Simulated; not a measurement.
## Electronic structure of C$_{3}$H$_{8}$O$_{2}$ in real space

```xyz
13

C    -0.4097    1.4755   -1.2146
C    -0.7536    1.5879    0.2561
C    -2.1875    2.0512    0.4930
O     0.1479    2.5181    0.7994
O    -0.5660    0.3071    0.8015
H    -1.0631    0.7419   -1.7049
H    -0.5117    2.4517   -1.7066
H     0.6322    1.1394   -1.3046
H    -2.9062    1.3422    0.0584
H    -2.3921    2.1180    1.5769
H    -2.3560    3.0461    0.0572
H    -0.1360    2.7309    1.6951
H    -0.9194    0.3023    1.6977
```

Geometry: PBE0-D3(BJ)/def2-SVP.

All numbers below come from isolated molecule in a Gaussian basis; Kohn-Sham density functional theory, functional PBE0.

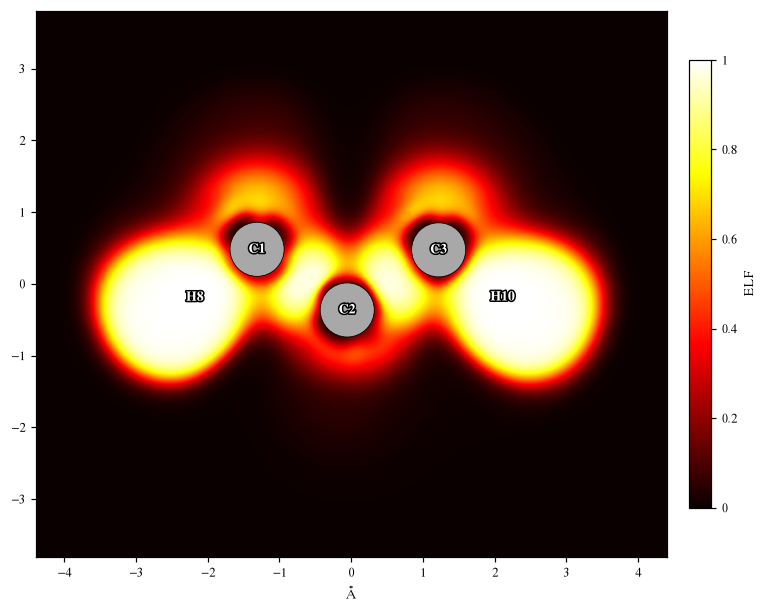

Figure 1. ELF on the plane of atoms C2, C3 and H10. Grey discs cover the atomic cores.

### Read the bonding off the picture.

Atoms in the plane: C and H.
C–C (1.51 Å): the ELF peaks at about 0.95 between the atoms (a shared electron pair).
C–H (1.10 Å): the ELF climbs to about 1 towards the hydrogen, as it does in any bond to H (an ordinary covalent bond to hydrogen).

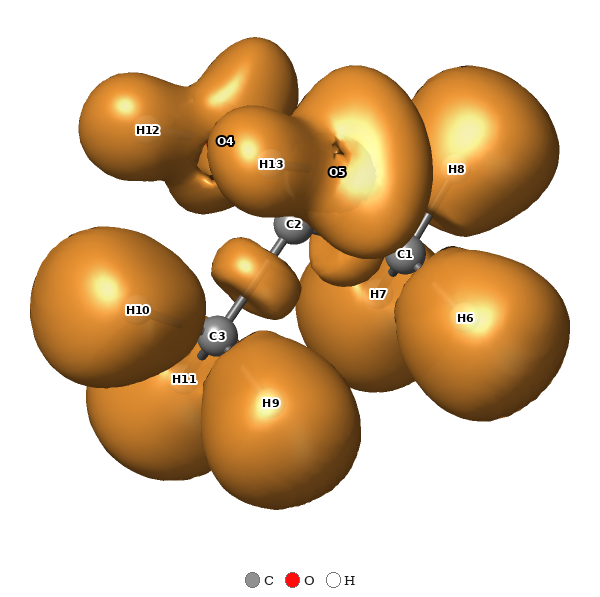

Figure 2. Isosurface of the ELF at 0.75 (orange), seen at a tilt. Only the valence region is drawn (cores and ρ < 0.01 e/Å³ removed).

### Where are the electrons localised?

At this value the surface marks out two regions between bonded C–C atoms (shared pairs), six regions around hydrogen nuclei and two joined regions spread over several atoms (H, O), in which their bonds and any lone pairs are merged. Profiles from the grid: C–O (1.40 Å): the ELF peaks at about 0.90 between the atoms: a polar covalent bond.

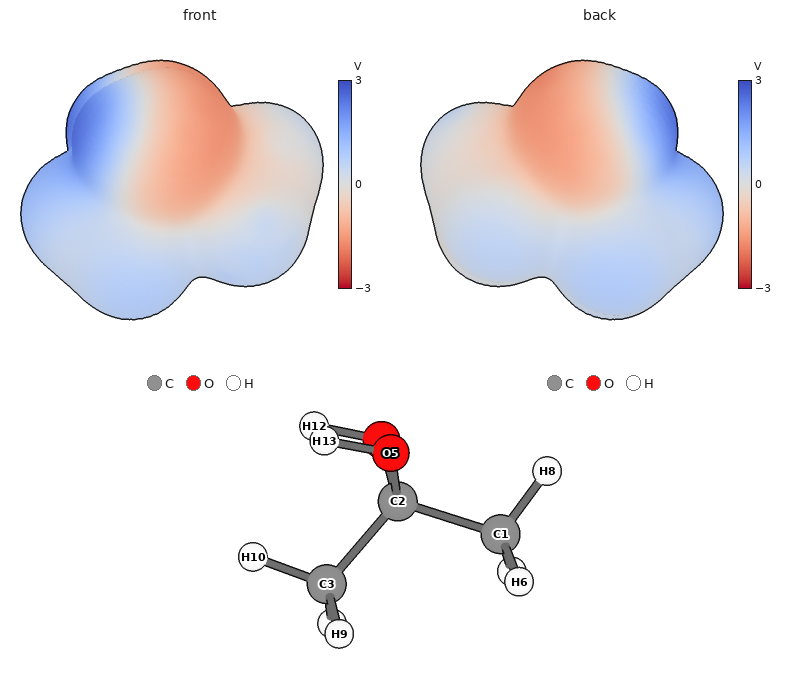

Figure 3. The molecular electrostatic potential painted on the density surface at 0.002 e/bohr³, seen from the front and from behind; the colour scale runs from red (negative) to blue (positive). The bare structure is drawn below in the same view.

### Describe the electrostatic potential map.

The most negative region (about −1.7 V) lies over O4 and O5, the most positive (about +2.4 V) over H12 and H13.

### What dipole moment does the calculation give?

Its dipole moment is 2.57 D.

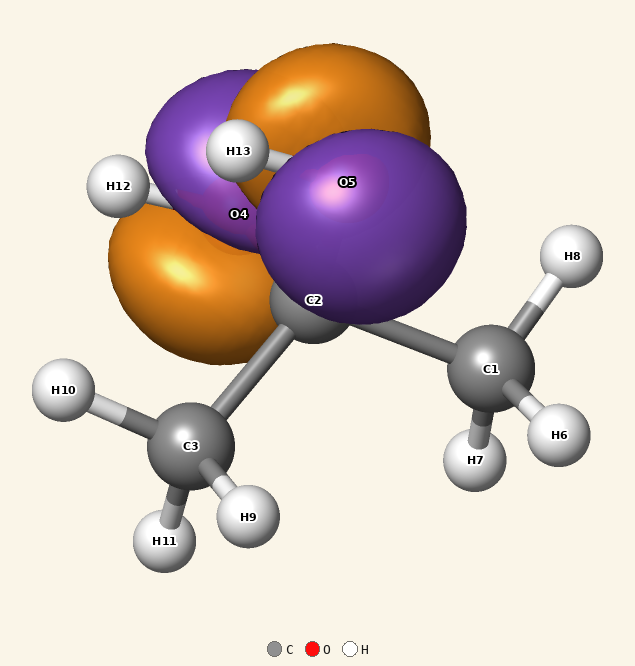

Figure 4. The HOMO at ±0.15 Å⁻³ᐟ² (orange and purple are the two phases), seen at a tilt.

### Describe this orbital and give its energy.

Its weight (Hirshfeld) is mainly on O4 (about 40 %) and O5 (about 40 %); largely a combination of lone pairs on O4 and O5. Its energy is −8.32 eV.

Run time: the run behind this (13 atoms in its input) took 2.3 s of wall time on 2 threads of AMD EPYC 9R45 (Zen 5). The command was `dft run input.yaml --threads 2 --pin off --max-ram 4350MiB --events-out events.jsonl --progress --plain --runs-dir runs`. The host was shared, and the program was a development build.
